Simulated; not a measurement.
**Run report: C$_{3}$H$_{7}$NSi, molecular dynamics (part 1 of 3)**

The run: molecular dynamics of C$_{3}$H$_{7}$NSi, SMILES CC[SiH2]C#N. Method and program: RKS PBE0-D4/STO-3G.

It belongs to a series of runs on one base structure; here: dynamics from the start. Figures and captions count atoms from 1; the log counts them from 0 in places.

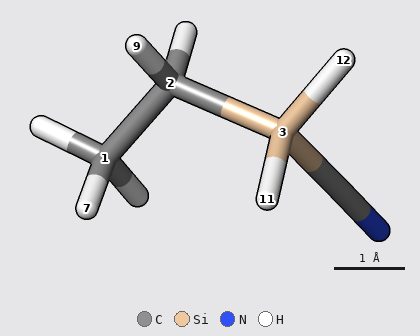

The structure as given in the input (stick view, seen at a tilt; atoms are numbered from 1 in the order of the input).

## Input file
```yaml
crystal:
  periodic: [false, false, false]
  atoms:
    - { symbol: C, position_ang: [-0.945425, 0.660522, 1.032989] }
    - { symbol: C, position_ang: [0.534102, 0.343421, 0.725455] }
    - { symbol: Si, position_ang: [0.745204, -0.943865, -0.621177] }
    - { symbol: C, position_ang: [-0.038824, -0.319977, -2.160324] }
    - { symbol: "N", position_ang: [-0.556644, 0.097022, -3.147663] }
    - { symbol: H, position_ang: [-1.022384, 1.421402, 1.820826] }
    - { symbol: H, position_ang: [-1.480073, -0.235417, 1.374679] }
    - { symbol: H, position_ang: [-1.459706, 1.0435, 0.14134] }
    - { symbol: H, position_ang: [1.028973, -0.016253, 1.637404] }
    - { symbol: H, position_ang: [1.050107, 1.265314, 0.427599] }
    - { symbol: H, position_ang: [0.083216, -2.181775, -0.281288] }
    - { symbol: H, position_ang: [2.138253, -1.189094, -0.915839] }
basis:
  gaussian: { orbitals: STO-3G }
hamiltonian:
  xc: pbe0
  dispersion: d4
md:
  timestep: 0.5
  n_steps: 400
  ensemble: nve
  temperature: 1000.0
  initial_velocities: maxwell_boltzmann
  seed: 501416
scf:
  lower_state_search: "off"
```

Launched with:
```bash
dft run input.yaml --threads 1 --pin off --max-ram 2048MiB --backend cpu --events-out ev --progress --plain --runs-dir out
```

## The program's output
```
Engine: dft, aarch64-unknown-linux-gnu
Functional definition: PBE0
  parameter a = 0.25
  parameter kappa = 0.804
  parameter beta = 0.06672455060314922
  exchange = (1 - a)*pbe_x(kappa = kappa, mu = beta*pi^2/3) + a*exact_x
  correlation = pbe_c(beta = beta)
these checks for a lower state are left out or cut short: stability, starts, cluster_reference, orbital_swaps, neighbouring_geometries, increment
517 factors; integrals over basis functions are off by at most 1.3e-5 eV
mean field evaluation 1: about -12432.7581 eV, gradient 3.1e1 eV
mean field evaluation 2: about -12423.4987 eV, gradient 6.8e1 eV
mean field evaluation 4: about -12435.4117 eV, gradient 5.7e-1 eV
mean field evaluation 8: about -12435.3188 eV, gradient 8.9e-3 eV
mean field -12435.31880845 eV, -456.9895372486 hartree, gradient 2.4e-6 eV, S^2 0.000000; 0 other end points of the search recorded, 0 dependent functions left out
the calculation of the forces begins
reference -12435.31882557 eV, -456.9895378779 hartree; 23, 23 occupied and 13, 13 virtual orbitals, 517 factors
md step     0: t =     0.00 fs  T =  1000.0 K  F+E_penalty+E_count = -12435.52186670 eV  E_kin = 1.292600 eV  conserved = -12434.22926672 eV  (13 SCF iters)
these checks for a lower state are left out or cut short: stability, starts, cluster_reference, orbital_swaps, neighbouring_geometries, increment
517 factors; integrals over basis functions are off by at most 1.2e-5 eV
mean field evaluation 16: about -12435.3752 eV, gradient 8.5e-1 eV
mean field -12435.28518602 eV, -456.9883016473 hartree, gradient 1.1e-6 eV, S^2 0.000000; 0 other end points of the search recorded, 0 dependent functions left out
the calculation of the forces begins
reference -12435.28520313 eV, -456.9883022759 hartree; 23, 23 occupied and 13, 13 virtual orbitals, 517 factors
md step     1: t =     0.50 fs  T =   974.4 K  F+E_penalty+E_count = -12435.48842881 eV  E_kin = 1.259465 eV  conserved = -12434.22896333 eV  (19 SCF iters, 3 dispersion substeps)
[... from here on the SCF iterations and repeated set-up lines of each step are left out, up to the last step ...]
md step     2: t =     1.00 fs  T =   904.1 K  F+E_penalty+E_count = -12435.39594136 eV  E_kin = 1.168652 eV  conserved = -12434.22728892 eV  (19 SCF iters, 3 dispersion substeps)
md step     3: t =     1.50 fs  T =   809.8 K  F+E_penalty+E_count = -12435.27156540 eV  E_kin = 1.046714 eV  conserved = -12434.22485139 eV  (19 SCF iters, 3 dispersion substeps)
md step     4: t =     2.00 fs  T =   719.8 K  F+E_penalty+E_count = -12435.15328090 eV  E_kin = 0.930350 eV  conserved = -12434.22293079 eV  (19 SCF iters, 3 dispersion substeps)
md step     5: t =     2.50 fs  T =   656.1 K  F+E_penalty+E_count = -12435.07068670 eV  E_kin = 0.848110 eV  conserved = -12434.22257644 eV  (19 SCF iters, 3 dispersion substeps)
md step     6: t =     3.00 fs  T =   623.5 K  F+E_penalty+E_count = -12435.02965569 eV  E_kin = 0.805981 eV  conserved = -12434.22367502 eV  (19 SCF iters, 3 dispersion substeps)
md step     7: t =     3.50 fs  T =   610.1 K  F+E_penalty+E_count = -12435.01375038 eV  E_kin = 0.788587 eV  conserved = -12434.22516365 eV  (19 SCF iters, 3 dispersion substeps)
md step     8: t =     4.00 fs  T =   598.5 K  F+E_penalty+E_count = -12434.99963901 eV  E_kin = 0.773585 eV  conserved = -12434.22605395 eV  (19 SCF iters, 3 dispersion substeps)
md step     9: t =     4.50 fs  T =   577.3 K  F+E_penalty+E_count = -12434.97220585 eV  E_kin = 0.746167 eV  conserved = -12434.22603870 eV  (19 SCF iters, 3 dispersion substeps)
md step    10: t =     5.00 fs  T =   545.2 K  F+E_penalty+E_count = -12434.93007989 eV  E_kin = 0.704730 eV  conserved = -12434.22534978 eV  (19 SCF iters, 3 dispersion substeps)
md step    11: t =     5.50 fs  T =   509.4 K  F+E_penalty+E_count = -12434.88278160 eV  E_kin = 0.658388 eV  conserved = -12434.22439378 eV  (20 SCF iters, 3 dispersion substeps)
md step    12: t =     6.00 fs  T =   480.5 K  F+E_penalty+E_count = -12434.84463407 eV  E_kin = 0.621102 eV  conserved = -12434.22353250 eV  (19 SCF iters, 3 dispersion substeps)
md step    13: t =     6.50 fs  T =   468.8 K  F+E_penalty+E_count = -12434.82895159 eV  E_kin = 0.605928 eV  conserved = -12434.22302401 eV  (19 SCF iters, 3 dispersion substeps)
md step    14: t =     7.00 fs  T =   480.2 K  F+E_penalty+E_count = -12434.84373312 eV  E_kin = 0.620718 eV  conserved = -12434.22301538 eV  (19 SCF iters, 3 dispersion substeps)
md step    15: t =     7.50 fs  T =   515.0 K  F+E_penalty+E_count = -12434.88916382 eV  E_kin = 0.665628 eV  conserved = -12434.22353549 eV  (19 SCF iters, 3 dispersion substeps)
md step    16: t =     8.00 fs  T =   566.8 K  F+E_penalty+E_count = -12434.95709213 eV  E_kin = 0.732598 eV  conserved = -12434.22449389 eV  (19 SCF iters, 3 dispersion substeps)
md step    17: t =     8.50 fs  T =   624.2 K  F+E_penalty+E_count = -12435.03248992 eV  E_kin = 0.806793 eV  conserved = -12434.22569657 eV  (19 SCF iters, 3 dispersion substeps)
md step    18: t =     9.00 fs  T =   672.9 K  F+E_penalty+E_count = -12435.09664272 eV  E_kin = 0.869780 eV  conserved = -12434.22686275 eV  (19 SCF iters, 3 dispersion substeps)
md step    19: t =     9.50 fs  T =   699.5 K  F+E_penalty+E_count = -12435.13176614 eV  E_kin = 0.904135 eV  conserved = -12434.22763103 eV  (19 SCF iters, 3 dispersion substeps)
md step    20: t =    10.00 fs  T =   695.6 K  F+E_penalty+E_count = -12435.12673826 eV  E_kin = 0.899115 eV  conserved = -12434.22762340 eV  (19 SCF iters, 3 dispersion substeps)
md step    21: t =    10.50 fs  T =   662.3 K  F+E_penalty+E_count = -12435.08273205 eV  E_kin = 0.856076 eV  conserved = -12434.22665564 eV  (19 SCF iters, 3 dispersion substeps)
md step    22: t =    11.00 fs  T =   611.5 K  F+E_penalty+E_count = -12435.01547506 eV  E_kin = 0.790430 eV  conserved = -12434.22504512 eV  (19 SCF iters, 3 dispersion substeps)
md step    23: t =    11.50 fs  T =   561.8 K  F+E_penalty+E_count = -12434.94990045 eV  E_kin = 0.726246 eV  conserved = -12434.22365477 eV  (19 SCF iters, 3 dispersion substeps)
md step    24: t =    12.00 fs  T =   529.0 K  F+E_penalty+E_count = -12434.90714679 eV  E_kin = 0.683812 eV  conserved = -12434.22333522 eV  (19 SCF iters, 3 dispersion substeps)
md step    25: t =    12.50 fs  T =   516.8 K  F+E_penalty+E_count = -12434.89216561 eV  E_kin = 0.667997 eV  conserved = -12434.22416895 eV  (19 SCF iters, 3 dispersion substeps)
md step    26: t =    13.00 fs  T =   516.0 K  F+E_penalty+E_count = -12434.89244591 eV  E_kin = 0.667025 eV  conserved = -12434.22542130 eV  (19 SCF iters, 3 dispersion substeps)
md step    27: t =    13.50 fs  T =   512.5 K  F+E_penalty+E_count = -12434.88862872 eV  E_kin = 0.662394 eV  conserved = -12434.22623441 eV  (19 SCF iters, 3 dispersion substeps)
md step    28: t =    14.00 fs  T =   496.1 K  F+E_penalty+E_count = -12434.86741204 eV  E_kin = 0.641197 eV  conserved = -12434.22621490 eV  (19 SCF iters, 3 dispersion substeps)
md step    29: t =    14.50 fs  T =   466.2 K  F+E_penalty+E_count = -12434.82805483 eV  E_kin = 0.602587 eV  conserved = -12434.22546778 eV  (19 SCF iters, 3 dispersion substeps)
md step    30: t =    15.00 fs  T =   430.9 K  F+E_penalty+E_count = -12434.78132351 eV  E_kin = 0.556973 eV  conserved = -12434.22435070 eV  (19 SCF iters, 3 dispersion substeps)
md step    31: t =    15.50 fs  T =   403.0 K  F+E_penalty+E_count = -12434.74417067 eV  E_kin = 0.520903 eV  conserved = -12434.22326803 eV  (19 SCF iters, 3 dispersion substeps)
md step    32: t =    16.00 fs  T =   395.2 K  F+E_penalty+E_count = -12434.73334948 eV  E_kin = 0.510785 eV  conserved = -12434.22256446 eV  (19 SCF iters, 3 dispersion substeps)
md step    33: t =    16.50 fs  T =   415.7 K  F+E_penalty+E_count = -12434.75984529 eV  E_kin = 0.537384 eV  conserved = -12434.22246096 eV  (19 SCF iters, 3 dispersion substeps)
md step    34: t =    17.00 fs  T =   465.9 K  F+E_penalty+E_count = -12434.82526627 eV  E_kin = 0.602251 eV  conserved = -12434.22301495 eV  (19 SCF iters, 3 dispersion substeps)
md step    35: t =    17.50 fs  T =   539.0 K  F+E_penalty+E_count = -12434.92087058 eV  E_kin = 0.696752 eV  conserved = -12434.22411891 eV  (19 SCF iters, 3 dispersion substeps)
md step    36: t =    18.00 fs  T =   621.8 K  F+E_penalty+E_count = -12435.02924728 eV  E_kin = 0.803704 eV  conserved = -12434.22554320 eV  (19 SCF iters, 3 dispersion substeps)
md step    37: t =    18.50 fs  T =   697.1 K  F+E_penalty+E_count = -12435.12803609 eV  E_kin = 0.901059 eV  conserved = -12434.22697687 eV  (19 SCF iters, 3 dispersion substeps)
md step    38: t =    19.00 fs  T =   748.1 K  F+E_penalty+E_count = -12435.19501268 eV  E_kin = 0.966968 eV  conserved = -12434.22804499 eV  (19 SCF iters, 3 dispersion substeps)
md step    39: t =    19.50 fs  T =   762.6 K  F+E_penalty+E_count = -12435.21411969 eV  E_kin = 0.985774 eV  conserved = -12434.22834578 eV  (19 SCF iters, 3 dispersion substeps)
md step    40: t =    20.00 fs  T =   738.1 K  F+E_penalty+E_count = -12435.18163828 eV  E_kin = 0.954038 eV  conserved = -12434.22759998 eV  (19 SCF iters, 3 dispersion substeps)
md step    41: t =    20.50 fs  T =   684.0 K  F+E_penalty+E_count = -12435.11003588 eV  E_kin = 0.884096 eV  conserved = -12434.22593982 eV  (19 SCF iters, 3 dispersion substeps)
md step    42: t =    21.00 fs  T =   619.9 K  F+E_penalty+E_count = -12435.02533054 eV  E_kin = 0.801234 eV  conserved = -12434.22409670 eV  (19 SCF iters, 3 dispersion substeps)
md step    43: t =    21.50 fs  T =   566.8 K  F+E_penalty+E_count = -12434.95574857 eV  E_kin = 0.732666 eV  conserved = -12434.22308249 eV  (19 SCF iters, 3 dispersion substeps)
md step    44: t =    22.00 fs  T =   536.4 K  F+E_penalty+E_count = -12434.91677275 eV  E_kin = 0.693365 eV  conserved = -12434.22340759 eV  (19 SCF iters, 3 dispersion substeps)
md step    45: t =    22.50 fs  T =   525.3 K  F+E_penalty+E_count = -12434.90370433 eV  E_kin = 0.679061 eV  conserved = -12434.22464336 eV  (19 SCF iters, 3 dispersion substeps)
md step    46: t =    23.00 fs  T =   519.9 K  F+E_penalty+E_count = -12434.89783143 eV  E_kin = 0.671977 eV  conserved = -12434.22585468 eV  (19 SCF iters, 3 dispersion substeps)
md step    47: t =    23.50 fs  T =   505.9 K  F+E_penalty+E_count = -12434.88027554 eV  E_kin = 0.653939 eV  conserved = -12434.22633646 eV  (19 SCF iters, 3 dispersion substeps)
md step    48: t =    24.00 fs  T =   477.3 K  F+E_penalty+E_count = -12434.84294124 eV  E_kin = 0.617011 eV  conserved = -12434.22593056 eV  (19 SCF iters, 3 dispersion substeps)
md step    49: t =    24.50 fs  T =   438.3 K  F+E_penalty+E_count = -12434.79141504 eV  E_kin = 0.566502 eV  conserved = -12434.22491353 eV  (19 SCF iters, 3 dispersion substeps)
md step    50: t =    25.00 fs  T =   400.1 K  F+E_penalty+E_count = -12434.74096998 eV  E_kin = 0.517198 eV  conserved = -12434.22377174 eV  (19 SCF iters, 3 dispersion substeps)
md step    51: t =    25.50 fs  T =   376.0 K  F+E_penalty+E_count = -12434.70906761 eV  E_kin = 0.486080 eV  conserved = -12434.22298794 eV  (19 SCF iters, 3 dispersion substeps)
md step    52: t =    26.00 fs  T =   375.2 K  F+E_penalty+E_count = -12434.70782366 eV  E_kin = 0.484972 eV  conserved = -12434.22285162 eV  (19 SCF iters, 3 dispersion substeps)
md step    53: t =    26.50 fs  T =   399.3 K  F+E_penalty+E_count = -12434.73943462 eV  E_kin = 0.516071 eV  conserved = -12434.22336363 eV  (19 SCF iters, 3 dispersion substeps)
md step    54: t =    27.00 fs  T =   442.3 K  F+E_penalty+E_count = -12434.79601899 eV  E_kin = 0.571716 eV  conserved = -12434.22430324 eV  (19 SCF iters, 3 dispersion substeps)
md step    55: t =    27.50 fs  T =   493.2 K  F+E_penalty+E_count = -12434.86292876 eV  E_kin = 0.637543 eV  conserved = -12434.22538554 eV  (19 SCF iters, 3 dispersion substeps)
md step    56: t =    28.00 fs  T =   539.1 K  F+E_penalty+E_count = -12434.92325230 eV  E_kin = 0.696894 eV  conserved = -12434.22635872 eV  (19 SCF iters, 3 dispersion substeps)
md step    57: t =    28.50 fs  T =   568.6 K  F+E_penalty+E_count = -12434.96197719 eV  E_kin = 0.734980 eV  conserved = -12434.22699768 eV  (19 SCF iters, 3 dispersion substeps)
md step    58: t =    29.00 fs  T =   574.5 K  F+E_penalty+E_count = -12434.96972195 eV  E_kin = 0.742643 eV  conserved = -12434.22707897 eV  (19 SCF iters, 3 dispersion substeps)
md step    59: t =    29.50 fs  T =   556.8 K  F+E_penalty+E_count = -12434.94614965 eV  E_kin = 0.719682 eV  conserved = -12434.22646725 eV  (19 SCF iters, 3 dispersion substeps)
md step    60: t =    30.00 fs  T =   523.2 K  F+E_penalty+E_count = -12434.90165918 eV  E_kin = 0.676342 eV  conserved = -12434.22531753 eV  (19 SCF iters, 3 dispersion substeps)
md step    61: t =    30.50 fs  T =   487.6 K  F+E_penalty+E_count = -12434.85450777 eV  E_kin = 0.630321 eV  conserved = -12434.22418721 eV  (19 SCF iters, 3 dispersion substeps)
md step    62: t =    31.00 fs  T =   462.9 K  F+E_penalty+E_count = -12434.82214763 eV  E_kin = 0.598378 eV  conserved = -12434.22376940 eV  (19 SCF iters, 3 dispersion substeps)
md step    63: t =    31.50 fs  T =   453.8 K  F+E_penalty+E_count = -12434.81095317 eV  E_kin = 0.586614 eV  conserved = -12434.22433955 eV  (19 SCF iters, 3 dispersion substeps)
md step    64: t =    32.00 fs  T =   453.9 K  F+E_penalty+E_count = -12434.81223243 eV  E_kin = 0.586742 eV  conserved = -12434.22549087 eV  (19 SCF iters, 3 dispersion substeps)
md step    65: t =    32.50 fs  T =   450.1 K  F+E_penalty+E_count = -12434.80823217 eV  E_kin = 0.581756 eV  conserved = -12434.22647654 eV  (19 SCF iters, 3 dispersion substeps)
md step    66: t =    33.00 fs  T =   430.7 K  F+E_penalty+E_count = -12434.78341074 eV  E_kin = 0.556689 eV  conserved = -12434.22672125 eV  (19 SCF iters, 3 dispersion substeps)
md step    67: t =    33.50 fs  T =   392.4 K  F+E_penalty+E_count = -12434.73334930 eV  E_kin = 0.507259 eV  conserved = -12434.22609025 eV  (19 SCF iters, 3 dispersion substeps)
md step    68: t =    34.00 fs  T =   342.3 K  F+E_penalty+E_count = -12434.66723135 eV  E_kin = 0.442403 eV  conserved = -12434.22482878 eV  (19 SCF iters, 3 dispersion substeps)
md step    69: t =    34.50 fs  T =   294.6 K  F+E_penalty+E_count = -12434.60422356 eV  E_kin = 0.380792 eV  conserved = -12434.22343120 eV  (19 SCF iters, 3 dispersion substeps)
md step    70: t =    35.00 fs  T =   265.6 K  F+E_penalty+E_count = -12434.56579722 eV  E_kin = 0.343338 eV  conserved = -12434.22245898 eV  (19 SCF iters, 3 dispersion substeps)
md step    71: t =    35.50 fs  T =   266.7 K  F+E_penalty+E_count = -12434.56699098 eV  E_kin = 0.344694 eV  conserved = -12434.22229662 eV  (19 SCF iters, 3 dispersion substeps)
md step    72: t =    36.00 fs  T =   299.7 K  F+E_penalty+E_count = -12434.61040702 eV  E_kin = 0.387442 eV  conserved = -12434.22296477 eV  (19 SCF iters, 3 dispersion substeps)
md step    73: t =    36.50 fs  T =   357.1 K  F+E_penalty+E_count = -12434.68572422 eV  E_kin = 0.461574 eV  conserved = -12434.22415035 eV  (19 SCF iters, 3 dispersion substeps)
md step    74: t =    37.00 fs  T =   424.6 K  F+E_penalty+E_count = -12434.77428996 eV  E_kin = 0.548842 eV  conserved = -12434.22544826 eV  (19 SCF iters, 3 dispersion substeps)
md step    75: t =    37.50 fs  T =   486.6 K  F+E_penalty+E_count = -12434.85550598 eV  E_kin = 0.628978 eV  conserved = -12434.22652788 eV  (19 SCF iters, 3 dispersion substeps)
md step    76: t =    38.00 fs  T =   529.9 K  F+E_penalty+E_count = -12434.91215404 eV  E_kin = 0.684968 eV  conserved = -12434.22718633 eV  (19 SCF iters, 3 dispersion substeps)
md step    77: t =    38.50 fs  T =   546.6 K  F+E_penalty+E_count = -12434.93385749 eV  E_kin = 0.706574 eV  conserved = -12434.22728365 eV  (19 SCF iters, 3 dispersion substeps)
md step    78: t =    39.00 fs  T =   535.8 K  F+E_penalty+E_count = -12434.91936499 eV  E_kin = 0.692631 eV  conserved = -12434.22673358 eV  (19 SCF iters, 3 dispersion substeps)
md step    79: t =    39.50 fs  T =   504.4 K  F+E_penalty+E_count = -12434.87765876 eV  E_kin = 0.652041 eV  conserved = -12434.22561749 eV  (19 SCF iters, 3 dispersion substeps)
md step    80: t =    40.00 fs  T =   465.7 K  F+E_penalty+E_count = -12434.82627758 eV  E_kin = 0.601953 eV  conserved = -12434.22432490 eV  (19 SCF iters, 3 dispersion substeps)
md step    81: t =    40.50 fs  T =   434.5 K  F+E_penalty+E_count = -12434.78509474 eV  E_kin = 0.561614 eV  conserved = -12434.22348071 eV  (19 SCF iters, 3 dispersion substeps)
md step    82: t =    41.00 fs  T =   420.4 K  F+E_penalty+E_count = -12434.76691699 eV  E_kin = 0.543355 eV  conserved = -12434.22356177 eV  (19 SCF iters, 3 dispersion substeps)
md step    83: t =    41.50 fs  T =   422.4 K  F+E_penalty+E_count = -12434.77055144 eV  E_kin = 0.546054 eV  conserved = -12434.22449783 eV  (19 SCF iters, 3 dispersion substeps)
md step    84: t =    42.00 fs  T =   430.3 K  F+E_penalty+E_count = -12434.78192494 eV  E_kin = 0.556218 eV  conserved = -12434.22570732 eV  (19 SCF iters, 3 dispersion substeps)
md step    85: t =    42.50 fs  T =   430.4 K  F+E_penalty+E_count = -12434.78282931 eV  E_kin = 0.556346 eV  conserved = -12434.22648286 eV  (19 SCF iters, 3 dispersion substeps)
md step    86: t =    43.00 fs  T =   414.0 K  F+E_penalty+E_count = -12434.76152050 eV  E_kin = 0.535109 eV  conserved = -12434.22641198 eV  (19 SCF iters, 3 dispersion substeps)
md step    87: t =    43.50 fs  T =   382.0 K  F+E_penalty+E_count = -12434.71926137 eV  E_kin = 0.493769 eV  conserved = -12434.22549227 eV  (19 SCF iters, 3 dispersion substeps)
md step    88: t =    44.00 fs  T =   345.3 K  F+E_penalty+E_count = -12434.67039987 eV  E_kin = 0.446275 eV  conserved = -12434.22412513 eV  (19 SCF iters, 3 dispersion substeps)
md step    89: t =    44.50 fs  T =   319.6 K  F+E_penalty+E_count = -12434.63608631 eV  E_kin = 0.413119 eV  conserved = -12434.22296739 eV  (19 SCF iters, 3 dispersion substeps)
md step    90: t =    45.00 fs  T =   318.4 K  F+E_penalty+E_count = -12434.63415510 eV  E_kin = 0.411559 eV  conserved = -12434.22259638 eV  (19 SCF iters, 3 dispersion substeps)
md step    91: t =    45.50 fs  T =   346.0 K  F+E_penalty+E_count = -12434.67036808 eV  E_kin = 0.447219 eV  conserved = -12434.22314880 eV  (19 SCF iters, 3 dispersion substeps)
md step    92: t =    46.00 fs  T =   396.1 K  F+E_penalty+E_count = -12434.73625708 eV  E_kin = 0.511975 eV  conserved = -12434.22428197 eV  (19 SCF iters, 3 dispersion substeps)
md step    93: t =    46.50 fs  T =   455.4 K  F+E_penalty+E_count = -12434.81413759 eV  E_kin = 0.588645 eV  conserved = -12434.22549213 eV  (19 SCF iters, 3 dispersion substeps)
md step    94: t =    47.00 fs  T =   509.3 K  F+E_penalty+E_count = -12434.88480543 eV  E_kin = 0.658382 eV  conserved = -12434.22642362 eV  (19 SCF iters, 3 dispersion substeps)
md step    95: t =    47.50 fs  T =   546.5 K  F+E_penalty+E_count = -12434.93331967 eV  E_kin = 0.706399 eV  conserved = -12434.22692110 eV  (19 SCF iters, 3 dispersion substeps)
md step    96: t =    48.00 fs  T =   560.8 K  F+E_penalty+E_count = -12434.95180731 eV  E_kin = 0.724885 eV  conserved = -12434.22692189 eV  (19 SCF iters, 3 dispersion substeps)
md step    97: t =    48.50 fs  T =   552.5 K  F+E_penalty+E_count = -12434.94055470 eV  E_kin = 0.714138 eV  conserved = -12434.22641673 eV  (19 SCF iters, 3 dispersion substeps)
```

Run time: the PBE0-D4/STO-3G dynamics run behind this (12 atoms in its input) took 11 min of wall time on one thread of Arm Neoverse V1, with a peak memory of 0.087 GiB. The host was shared, and the program was a development build.
